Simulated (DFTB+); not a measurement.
Geometry relaxation of CH₃SZn (part 1 of 4)

- system: CH₃SZn, multiplicity 2
- method: DFTB2, U-SCC (DFTB+ 25.1)

The geometry comes from this level: GFN2-xTB.

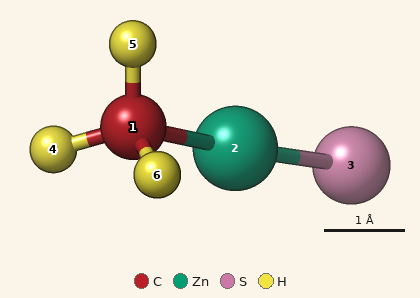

Figure 1. The structure as given in the input (ball-and-stick view, seen at a tilt; atoms are numbered from 1 in the order of the input). Sticks mark near contacts.

Input file (dftb_in.hsd):
```
Geometry = GenFormat {
  <<< "start.gen"
}

Driver = GeometryOptimisation {
  Optimiser = Rational {}
  MaxSteps = 300
  Convergence {
    GradElem = 1e-05
  }
  AppendGeometries = Yes
}

Hamiltonian = DFTB {
  SCC = Yes
  SlaterKosterFiles = Type2FileNames {
    Prefix = "slakos/"
    Separator = ""
    Suffix = ".spl"
    LowerCaseTypeName = Yes
  }
  MaxAngularMomentum {
    C = "p"
    Zn = "d"
    S = "d"
    H = "s"
  }
  Charge = 0
  SCCTolerance = 1e-09
  Filling = Fermi {
    Temperature [Kelvin] = 300
  }
  SpinPolarisation = Colinear {
    UnpairedElectrons = 1
  }
  SpinConstants {
    ShellResolvedSpin = No
    C = -0.023
    Zn = -0.017
    S = -0.016
    H = -0.072
  }
}

Analysis {
  PrintForces = Yes
}

Options {
  WriteResultsTag = Yes
}

InputVersion = 25.1
```

File start.gen:
```
6 C
C Zn S H
   1  1     -0.526280      0.510870     -0.462790
   2  2      0.674200     -0.688110      0.642880
   3  3      2.097850     -2.029700      1.829310
   4  4     -1.337260     -0.059010     -0.899340
   5  4      0.040720      0.971060     -1.263820
   6  4     -0.949230      1.294890      0.153770
```

Hardware: 1 thread of AMD EPYC (Zen 5), 24 GiB of memory available, shared host.

Launched with:
```bash
dftb+ > dftb.out
```

Output:
```
|  DFTB+ development version (commit: a23bfb2)

Reading input file 'dftb_in.hsd'
Parser version: 14

--------------------------------------------------------------------------------
Reading SK-files:
./slakos/cc.spl
./slakos/czn.spl
./slakos/cs.spl
./slakos/ch.spl
./slakos/znzn.spl
./slakos/zns.spl
./slakos/znh.spl
./slakos/ss.spl
./slakos/sh.spl
./slakos/hh.spl
Done.

Processed input in HSD format written to 'dftb_pin.hsd'

Starting initialization...
--------------------------------------------------------------------------------
OpenMP threads:              1
Chosen random seed:          1533434190
Current stacksize:           unlimited
Mode:                        Geometry optimisation relaxation
Self consistent charges:     Yes
SCC-tolerance:                 0.100000E-08
Max. scc iterations:                    100
Shell resolved Hubbard:      No
Spin polarisation:           Yes
Nr. of up electrons:            13.000000
Nr. of down electrons:          12.000000
Periodic boundaries:         No
Electronic solver:           Relatively robust
Mixer:                       Broyden mixer
Mixing parameter:                  0.200000
Nr. of chrg. vec. in memory:            100
Max. SCC-cycles:                        100
Max. nr. of geometry steps:             300
Electronic temperature:              0.950045E-03 H      0.258520E-01 eV
Initial charges:             Set automatically (system chrg:   0.000E+00)
Included shells:             C:  s, p
                            Zn:  s, p, d
                             S:  s, p, d
                             H:  s
Spin coupling constants:     C   1(s)-1(s):  -0.230000E-01
                             C   1(s)-2(p):  -0.230000E-01
                             C   2(p)-1(s):  -0.230000E-01
                             C   2(p)-2(p):  -0.230000E-01
                             Zn  1(s)-1(s):  -0.170000E-01
                             Zn  1(s)-2(p):  -0.170000E-01
                             Zn  1(s)-3(d):  -0.170000E-01
                             Zn  2(p)-1(s):  -0.170000E-01
                             Zn  2(p)-2(p):  -0.170000E-01
                             Zn  2(p)-3(d):  -0.170000E-01
                             Zn  3(d)-1(s):  -0.170000E-01
                             Zn  3(d)-2(p):  -0.170000E-01
                             Zn  3(d)-3(d):  -0.170000E-01
                             S   1(s)-1(s):  -0.160000E-01
                             S   1(s)-2(p):  -0.160000E-01
                             S   1(s)-3(d):  -0.160000E-01
                             S   2(p)-1(s):  -0.160000E-01
                             S   2(p)-2(p):  -0.160000E-01
                             S   2(p)-3(d):  -0.160000E-01
                             S   3(d)-1(s):  -0.160000E-01
                             S   3(d)-2(p):  -0.160000E-01
                             S   3(d)-3(d):  -0.160000E-01
                             H   1(s)-1(s):  -0.720000E-01
Extra options:
                             Mulliken analysis
                             Force calculation
Force type                   original

--------------------------------------------------------------------------------

***  Geometry step: 0

 iSCC Total electronic   Diff electronic      SCC error
    1   -0.95737018E+01    0.00000000E+00    0.66099779E+00
    2   -0.95670772E+01   -0.95737018E+01    0.31358568E+00
    3   -0.95868248E+01    0.66246658E-02    0.16057411E+00
    4   -0.95917496E+01   -0.19747597E-01    0.41288419E-01
    5   -0.95919179E+01   -0.49248939E-02    0.26368399E-01
    6   -0.95919689E+01   -0.16824348E-03    0.13963884E-01
    7   -0.95919879E+01   -0.51011671E-04    0.16823723E-02
    8   -0.95919884E+01   -0.18973505E-04    0.65126575E-03
    9   -0.95919886E+01   -0.56509427E-06    0.35418249E-03
   10   -0.95919886E+01   -0.14554576E-06    0.31496135E-03
   11   -0.95919886E+01   -0.99988107E-08    0.48802786E-04
   12   -0.95919886E+01   -0.20637213E-07    0.47545882E-05
   13   -0.95919886E+01   -0.55858429E-09    0.41888689E-05
   14   -0.95919886E+01   -0.78514972E-12    0.32306029E-07
   15   -0.95919886E+01   -0.49471538E-11    0.13019811E-07
   16   -0.95919886E+01   -0.17763568E-14    0.63084515E-09

Total Energy:                       -9.5705240201 H         -260.4272 eV
Extrapolated to 0K:                 -9.5711825397 H         -260.4451 eV
Total Mermin free energy:           -9.5718410593 H         -260.4630 eV
Force related energy:               -9.5718410593 H         -260.4630 eV

total energy  -9.5718411E+00 H       energy change -9.5718411E+00 H
gradient norm  3.8403072E-02 H/a0    max. gradient  1.6603266E-02 H/a0
step length    0.0000000E+00 a0      max. step      0.0000000E+00 a0

--------------------------------------------------------------------------------

***  Geometry step: 1

 iSCC Total electronic   Diff electronic      SCC error
    1   -0.95905040E+01    0.00000000E+00    0.49285356E-02
    2   -0.95905083E+01    0.14845754E-02    0.37071111E-02
    3   -0.95905097E+01   -0.42995484E-05    0.16973115E-02
    4   -0.95905099E+01   -0.13562330E-05    0.18334738E-03
    5   -0.95905099E+01   -0.16596360E-06    0.81063052E-04
    6   -0.95905099E+01   -0.83860368E-08    0.46434566E-04
    7   -0.95905099E+01   -0.13230128E-09    0.12753235E-04
    8   -0.95905099E+01   -0.19988455E-09    0.14478815E-05
    9   -0.95905099E+01   -0.96260777E-11    0.10202482E-05
   10   -0.95905099E+01   -0.53290705E-13    0.62510757E-07
   11   -0.95905099E+01   -0.60396133E-13    0.13242444E-07
   12   -0.95905099E+01    0.12434498E-13    0.22090330E-09

Total Energy:                       -9.5718432808 H         -260.4631 eV
Extrapolated to 0K:                 -9.5725018002 H         -260.4810 eV
Total Mermin free energy:           -9.5731603195 H         -260.4989 eV
Force related energy:               -9.5731603195 H         -260.4989 eV

total energy  -9.5731603E+00 H       energy change -1.3192602E-03 H
gradient norm  3.0480263E-02 H/a0    max. gradient  1.3201227E-02 H/a0
step length    3.8346601E-02 a0      max. step      1.6578851E-02 a0

--------------------------------------------------------------------------------

***  Geometry step: 2

 iSCC Total electronic   Diff electronic      SCC error
    1   -0.95870844E+01    0.00000000E+00    0.20347148E-01
    2   -0.95871508E+01    0.34254400E-02    0.15524667E-01
    3   -0.95871720E+01   -0.66326687E-04    0.67516991E-02
    4   -0.95871751E+01   -0.21230449E-04    0.81267434E-03
    5   -0.95871753E+01   -0.31495677E-05    0.42322003E-03
    6   -0.95871753E+01   -0.14503321E-06    0.21501360E-03
    7   -0.95871753E+01   -0.23562563E-07    0.50174857E-04
    8   -0.95871753E+01   -0.36314045E-08    0.10822423E-04
    9   -0.95871753E+01   -0.23036151E-09    0.64390595E-05
   10   -0.95871753E+01   -0.80255802E-11    0.20553896E-06
   11   -0.95871753E+01   -0.19610980E-11    0.26646727E-07
   12   -0.95871753E+01   -0.19539925E-13    0.17758851E-07
   13   -0.95871753E+01    0.35527137E-14    0.16661605E-09

Total Energy:                       -9.5738957574 H         -260.5190 eV
Extrapolated to 0K:                 -9.5745542750 H         -260.5369 eV
Total Mermin free energy:           -9.5752127926 H         -260.5548 eV
Force related energy:               -9.5752127926 H         -260.5548 eV

total energy  -9.5752128E+00 H       energy change -2.0524731E-03 H
gradient norm  1.1026051E-02 H/a0    max. gradient  4.2763182E-03 H/a0
step length    1.4778056E-01 a0      max. step      6.4020609E-02 a0

--------------------------------------------------------------------------------

***  Geometry step: 3

 iSCC Total electronic   Diff electronic      SCC error
    1   -0.95887167E+01    0.00000000E+00    0.24200491E-02
    2   -0.95887175E+01   -0.15413570E-02    0.18427911E-02
    3   -0.95887177E+01   -0.78787992E-06    0.78002239E-03
    4   -0.95887178E+01   -0.21539509E-06    0.10349825E-03
    5   -0.95887178E+01   -0.90566534E-07    0.27863865E-04
    6   -0.95887178E+01   -0.18129072E-08    0.20319338E-04
    7   -0.95887178E+01   -0.87538865E-11    0.69629300E-05
    8   -0.95887178E+01   -0.37694292E-10    0.92844179E-06
    9   -0.95887178E+01   -0.33750780E-11    0.81109512E-07
   10   -0.95887178E+01   -0.40856207E-13    0.28700259E-07
   11   -0.95887178E+01    0.35527137E-14    0.58565311E-08
   12   -0.95887178E+01   -0.53290705E-14    0.86766150E-11

Total Energy:                       -9.5740031513 H         -260.5219 eV
Extrapolated to 0K:                 -9.5746616692 H         -260.5398 eV
Total Mermin free energy:           -9.5753201871 H         -260.5577 eV
Force related energy:               -9.5753201871 H         -260.5577 eV

total energy  -9.5753202E+00 H       energy change -1.0739451E-04 H
gradient norm  7.4833210E-03 H/a0    max. gradient  2.7405236E-03 H/a0
step length    1.9131334E-02 a0      max. step      8.4260018E-03 a0

--------------------------------------------------------------------------------

***  Geometry step: 4

 iSCC Total electronic   Diff electronic      SCC error
    1   -0.95906338E+01    0.00000000E+00    0.18459526E-02
    2   -0.95906338E+01   -0.19159867E-02    0.14012497E-02
    3   -0.95906338E+01   -0.42035921E-07    0.17062818E-03
    4   -0.95906338E+01   -0.30658418E-07    0.50510900E-04
    5   -0.95906338E+01   -0.36187231E-08    0.57943290E-05
    6   -0.95906338E+01   -0.24244962E-09    0.39296186E-05
    7   -0.95906338E+01   -0.13658408E-10    0.12208290E-05
    8   -0.95906338E+01   -0.95834451E-11    0.46716621E-07
    9   -0.95906338E+01   -0.14210855E-12    0.12757409E-07
   10   -0.95906338E+01    0.28421709E-13    0.30684384E-08
   11   -0.95906338E+01   -0.88817842E-14    0.70939077E-09

Total Energy:                       -9.5740920308 H         -260.5243 eV
Extrapolated to 0K:                 -9.5747505489 H         -260.5422 eV
Total Mermin free energy:           -9.5754090669 H         -260.5601 eV
Force related energy:               -9.5754090669 H         -260.5601 eV

total energy  -9.5754091E+00 H       energy change -8.8879798E-05 H
gradient norm  5.6833214E-03 H/a0    max. gradient  2.8212948E-03 H/a0
step length    1.5422684E-02 a0      max. step      5.7373179E-03 a0

--------------------------------------------------------------------------------

***  Geometry step: 5

 iSCC Total electronic   Diff electronic      SCC error
    1   -0.95937433E+01    0.00000000E+00    0.34773757E-02
    2   -0.95937438E+01   -0.31094976E-02    0.24248321E-02
    3   -0.95937440E+01   -0.47543347E-06    0.49236867E-03
    4   -0.95937441E+01   -0.24060499E-06    0.18183708E-03
    5   -0.95937441E+01   -0.32339658E-07    0.26238421E-04
    6   -0.95937441E+01   -0.51255569E-08    0.17945941E-04
    7   -0.95937441E+01   -0.27517544E-10    0.31863697E-05
    8   -0.95937441E+01   -0.26821212E-10    0.14641801E-06
    9   -0.95937441E+01   -0.22417623E-11    0.45064416E-07
   10   -0.95937441E+01    0.19539925E-13    0.18143093E-07
   11   -0.95937441E+01    0.35527137E-14    0.51673278E-08
   12   -0.95937441E+01   -0.10658141E-13    0.17234658E-10

Total Energy:                       -9.5742046202 H         -260.5274 eV
Extrapolated to 0K:                 -9.5748631385 H         -260.5453 eV
Total Mermin free energy:           -9.5755216568 H         -260.5632 eV
Force related energy:               -9.5755216568 H         -260.5632 eV

total energy  -9.5755217E+00 H       energy change -1.1258984E-04 H
gradient norm  5.1877874E-03 H/a0    max. gradient  1.8879898E-03 H/a0
step length    3.3027271E-02 a0      max. step      1.4228379E-02 a0

--------------------------------------------------------------------------------

***  Geometry step: 6

 iSCC Total electronic   Diff electronic      SCC error
    1   -0.95944077E+01    0.00000000E+00    0.10880792E-02
    2   -0.95944079E+01   -0.66360150E-03    0.82879767E-03
    3   -0.95944080E+01   -0.23205213E-06    0.42393731E-03
    4   -0.95944080E+01   -0.11526157E-06    0.14064688E-03
    5   -0.95944080E+01   -0.12605970E-07    0.16706968E-04
    6   -0.95944080E+01   -0.23722180E-08    0.11696411E-04
    7   -0.95944080E+01   -0.15445423E-10    0.17795495E-05
    8   -0.95944080E+01   -0.29949376E-11    0.24947161E-06
    9   -0.95944080E+01   -0.12718715E-11    0.25538092E-07
   10   -0.95944080E+01    0.35527137E-14    0.19186490E-07
   11   -0.95944080E+01   -0.17763568E-14    0.46352066E-08
   12   -0.95944080E+01    0.17763568E-14    0.53310689E-11

Total Energy:                       -9.5742439161 H         -260.5284 eV
Extrapolated to 0K:                 -9.5749024345 H         -260.5464 eV
Total Mermin free energy:           -9.5755609529 H         -260.5643 eV
Force related energy:               -9.5755609529 H         -260.5643 eV

total energy  -9.5755610E+00 H       energy change -3.9296086E-05 H
gradient norm  4.2894402E-03 H/a0    max. gradient  1.8420596E-03 H/a0
step length    1.8112210E-02 a0      max. step      9.4854639E-03 a0

--------------------------------------------------------------------------------

***  Geometry step: 7

 iSCC Total electronic   Diff electronic      SCC error
    1   -0.95941605E+01    0.00000000E+00    0.81442660E-03
    2   -0.95941606E+01    0.24754308E-03    0.63860518E-03
    3   -0.95941606E+01   -0.85565564E-07    0.30153880E-03
    4   -0.95941606E+01   -0.52124754E-07    0.73547448E-04
    5   -0.95941606E+01   -0.73147817E-08    0.17188348E-04
    6   -0.95941606E+01   -0.80953022E-09    0.57229555E-05
    7   -0.95941606E+01   -0.38342662E-10    0.28442843E-05
    8   -0.95941606E+01   -0.66435746E-12    0.15097423E-06
    9   -0.95941606E+01   -0.64481753E-12    0.19187577E-07
   10   -0.95941606E+01    0.00000000E+00    0.10068803E-07
   11   -0.95941606E+01    0.35527137E-14    0.38191108E-08
   12   -0.95941606E+01   -0.71054274E-14    0.50039417E-11

Total Energy:                       -9.5742688441 H         -260.5291 eV
Extrapolated to 0K:                 -9.5749273626 H         -260.5470 eV
Total Mermin free energy:           -9.5755858811 H         -260.5649 eV
Force related energy:               -9.5755858811 H         -260.5649 eV

total energy  -9.5755859E+00 H       energy change -2.4928229E-05 H
gradient norm  2.9782282E-03 H/a0    max. gradient  1.5432239E-03 H/a0
step length    1.4366910E-02 a0      max. step      7.5400127E-03 a0

--------------------------------------------------------------------------------

***  Geometry step: 8

 iSCC Total electronic   Diff electronic      SCC error
    1   -0.95936938E+01    0.00000000E+00    0.48924639E-03
    2   -0.95936938E+01    0.46683943E-03    0.35836775E-03
    3   -0.95936938E+01   -0.18979859E-07    0.10061955E-03
    4   -0.95936938E+01   -0.80131120E-08    0.17545883E-04
    5   -0.95936938E+01   -0.13722268E-08    0.61738963E-05
    6   -0.95936938E+01   -0.19847057E-09    0.17448156E-05
    7   -0.95936938E+01   -0.20268232E-11    0.86791801E-06
    8   -0.95936938E+01   -0.83488771E-13    0.14045074E-07
    9   -0.95936938E+01   -0.23092639E-13    0.32451584E-08
   10   -0.95936938E+01    0.35527137E-14    0.16804462E-08
   11   -0.95936938E+01   -0.17763568E-14    0.41220138E-09

Total Energy:                       -9.5742829379 H         -260.5295 eV
Extrapolated to 0K:                 -9.5749414565 H         -260.5474 eV
Total Mermin free energy:           -9.5755999751 H         -260.5653 eV
Force related energy:               -9.5755999751 H         -260.5653 eV

total energy  -9.5756000E+00 H       energy change -1.4094021E-05 H
gradient norm  2.6620852E-03 H/a0    max. gradient  1.0720534E-03 H/a0
step length    8.6971609E-03 a0      max. step      3.6915805E-03 a0

--------------------------------------------------------------------------------

***  Geometry step: 9

 iSCC Total electronic   Diff electronic      SCC error
    1   -0.95932120E+01    0.00000000E+00    0.62083649E-03
    2   -0.95932120E+01    0.48186582E-03    0.38581990E-03
    3   -0.95932121E+01   -0.78281287E-07    0.67196309E-04
    4   -0.95932121E+01   -0.27628085E-07    0.14751311E-04
    5   -0.95932121E+01   -0.99990238E-09    0.95863907E-06
    6   -0.95932121E+01   -0.32148506E-10    0.65002044E-06
    7   -0.95932121E+01   -0.25934810E-12    0.91047007E-07
    8   -0.95932121E+01   -0.25934810E-12    0.11193769E-07
    9   -0.95932121E+01   -0.15987212E-13    0.30336881E-08
   10   -0.95932121E+01    0.35527137E-14    0.12495835E-08
   11   -0.95932121E+01    0.53290705E-14    0.13001006E-09

Total Energy:                       -9.5742983805 H         -260.5299 eV
Extrapolated to 0K:                 -9.5749568993 H         -260.5478 eV
Total Mermin free energy:           -9.5756154181 H         -260.5658 eV
Force related energy:               -9.5756154181 H         -260.5658 eV

total energy  -9.5756154E+00 H       energy change -1.5442974E-05 H
gradient norm  2.7399596E-03 H/a0    max. gradient  1.3608683E-03 H/a0
step length    1.1660704E-02 a0      max. step      5.3007792E-03 a0

--------------------------------------------------------------------------------

***  Geometry step: 10
```

Timing: the DFTB+ run behind this (6 atoms in its input) took 0.38 s of wall time on one thread of AMD EPYC 9B45 (Zen 5). The machine was shared, so the time is rough.
